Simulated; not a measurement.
# Tc(0001) / 3 layers Re(0001) / Tc(0001): conductance against the span of the transmission's k-mesh, part 2 of 2

Aim: how far does the span of the transmission's k-mesh move the conductance of Tc(0001) / 3 layers Re(0001) / Tc(0001), and what does each rung cost?

unnamed code; plane-wave DFT, PBE, PAW files; ballistic transport by layer matching (Landauer), zero bias.

So far, lead conductance per cell (G₀): step 4 (rung 3) 1.46; step 5 (rung 4) 1.50; step 6 (rung 5) 1.47. Also junction conductance per cell (G₀): step 4 1.23; step 5 1.28; step 6 1.26.

## 7. Rung 6

This rung of a ladder sets the span of the transmission's k-mesh to 150 Å.

input.yaml reads:

```yaml
crystal:
  lattice:
    - [2.74, 0.0, 0.0]
    - [-1.37, 2.3729096064, 0.0]
    - [0.0, 0.0, 26.5802151788]
  atoms:
    - { symbol: Tc, position: [0.3333333333, 0.6666666667, 0.0413653536] }
    - { symbol: Tc, position: [0.6666666667, 0.3333333333, 0.1240960608] }
    - { symbol: Tc, position: [0.3333333333, 0.6666666667, 0.2068267681] }
    - { symbol: Tc, position: [0.6666666667, 0.3333333333, 0.2895574753] }
    - { symbol: Re, position: [0.3333333333, 0.6666666667, 0.3734934347] }
    - { symbol: Re, position: [0.6666666667, 0.3333333333, 0.4586346464] }
    - { symbol: Re, position: [0.3333333333, 0.6666666667, 0.543775858] }
    - { symbol: Tc, position: [0.6666666667, 0.3333333333, 0.6277118175] }
    - { symbol: Tc, position: [0.3333333333, 0.6666666667, 0.7104425247] }
    - { symbol: Tc, position: [0.6666666667, 0.3333333333, 0.7931732319] }
    - { symbol: Tc, position: [0.3333333333, 0.6666666667, 0.8759039392] }
    - { symbol: Tc, position: [0.6666666667, 0.3333333333, 0.9586346464] }
kpoints:
  mp_grid: { grid: [13, 13, 1] }
hamiltonian:
  xc: pbe
scf:
  occupations: { method: fermi_dirac, width: 0.1 }
output:
  transmission:
    leads: [[0, 2]]
    kmesh: [64, 64]
    e_range: [-0.27, 0.27]
    de: 0.036
```

On the command line:

```bash
> dft run input.yaml --threads 4 --pin off --max-ram 8192MiB --backend cpu --events-out ev --progress --plain --runs-dir out
```

Numbers of over 12 decimals in the logs are rounded to 6 here.

Log:

```text
[...]
Crystal: 12 atoms, lattice volume = 172.819 Å³
Basis set: ecut = 500 eV, 4261 PW (Γ)
Bands: 108, of which v1, the nominal top of the filled ones, is band 90 counted from 1 (89 counted from 0)
Symmetry: 12 space group operations
[...]
k-points: 21 of 169 (time reversal used)
[...]
--- Transmission ---
  basis      : 61 plane waves across, 48 finite elements along
  points     : 374, standing for a mesh of 64 x 64
[...]
filled         : 7.0 meV under the level at which it is neutral
    channels       : 1.466309e0 a spin
[...]
slowest decay  : 0.0182 /Å at (0.1250, 0.1250)
  junction   : crystal 0 to crystal 0, -0.00 to 22.18 Å
    transmission   : 1.263766e0 a spin
[...]
resistance     : 9.7968e-5 Ω µm² beyond half of each lead's own
[key lines of the parts left out:]
SCF converged after 8 iterations
Free energy (F): -81186.752490 eV
Fermi energy:    22.788918 eV
```

The job ended after 6.8 min (4 threads of Arm Neoverse V1, shared host; peak memory 0.97 GiB; 19 min of CPU time).

Numbers from this step:

| Quantity | Value |
| --- | --- |
| ballistic conductance of the lead | 1.76e15 S/m² |
| estimated errors of the lead's conductance | 0, 1.3, 0.1 % (band edges, k-mesh, distance from neutral) |
| lead conductance per cell | 1.480 G₀ |
| junction conductance per cell | 1.262 G₀ |
| estimated errors of the junction's conductance | 0, 0.2, 0.8, 20.2, 0 % (energy step, band edges, k-mesh, leads' steps, distance from neutral) |
| area resistance that the stack adds (contact term taken off, spin by spin) | 0.09797 fΩ m² |

The conductance of the junction is 1.5e15 S/m², 0.33 % over the 1.5e15 S/m² of the last finished run, within the error estimates, leads' steps apart, of 1.6 and 0.8 %. The estimate from the leads' steps, 20 %, is larger still.

## 8. All levels side by side

Times are for 4 threads of Arm Neoverse V1, shared host. The series side by side:

```tsv
no.	rung (Å)	conductance of the junction (S/m²)	area resistance that the stack adds (contact term taken off, spin by spin) (fΩ m²)	time	memory (GiB)
1	35	1.47e15	0.1072	50 s	0.97
2	60	1.52e15	0.1001	92 s	0.96
3	100	1.50e15	0.09575	3.6 min	0.97
4	150	1.50e15	0.09797	6.8 min	0.97
```

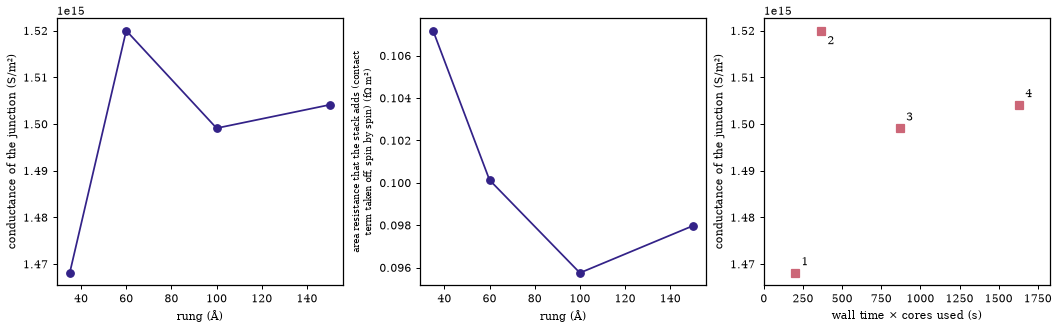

The series as plots; the last panel sets the first result against cost, with the runs numbered as in the table.

The runs together. Table of transmission, zone mean by energy, zero at the Fermi level:

```tsv
energy (eV)	35	60	100	150
-0.270	1.34	1.26	1.28	1.28
-0.234	1.31	1.26	1.27	1.27
-0.198	1.33	1.27	1.27	1.27
-0.162	1.34	1.27	1.28	1.29
-0.126	1.30	1.26	1.27	1.27
-0.090	1.26	1.27	1.27	1.27
-0.054	1.25	1.26	1.27	1.25
-0.018	1.21	1.28	1.25	1.26
0.018	1.22	1.29	1.25	1.26
0.054	1.27	1.27	1.26	1.27
0.090	1.24	1.24	1.26	1.26
0.126	1.27	1.25	1.26	1.25
0.162	1.27	1.25	1.26	1.25
0.198	1.28	1.24	1.25	1.25
0.234	1.26	1.24	1.25	1.24
0.270	1.25	1.25	1.23	1.23
```

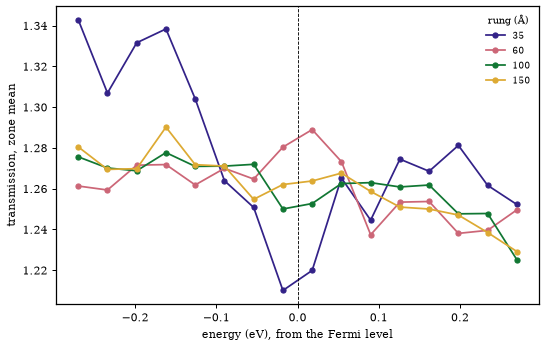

Transmission, zone mean, plotted against energy.

## 9. What came out

- conductance, span of the transmission's k-mesh 35: 1.468×10¹⁵ S/m²
- conductance, span of the transmission's k-mesh 60: 1.52×10¹⁵ S/m²
- conductance, span of the transmission's k-mesh 100: 1.499×10¹⁵ S/m²
- conductance, span of the transmission's k-mesh 150: 1.504×10¹⁵ S/m²

In words: Over the ladder the conductance spans 4.1 %. Distance from the last rung (150, 6.8 min): 10: 2.9 % in 27 s; 20: 0.047 % in 32 s; 35: 2.4 % in 50 s; 60: 1.1 % in 92 s; 100: 0.33 % in 3.6 min. From 60 on, every rung lies within 2 % of the last, at 22 % of its time. The area resistance, a difference of two terms and so more sensitive, spans 0.0957 to 0.107 fΩ m² over the rungs at advised settings. The last rung is a reference, not a proven limit, and errors from the settings that all rungs share don't show in this ladder. Spin-orbit coupling is left out, which matters for Re. Among the rungs at advised settings, the program's error estimates for the conductances, leads' steps apart, run from 0.8 to 12 %. Among the rungs at advised settings, the program's estimate of the error from the leads' steps alone runs to 20 %, although the steps are small; only longer leads would test it. Re(0001) is compressed by 0.75 % in plane to fit Tc(0001), at its own atomic volume.

[Logs are printed without paths, hosts, clocks, repeated set-up lines and the standing remarks that a program may print on its own settings, such as how far it seeks lower states.]

[Hosts, paths, dates, database ids (printed as entryN), source tags and the programs' standing remarks are cut or masked in the printed files.]
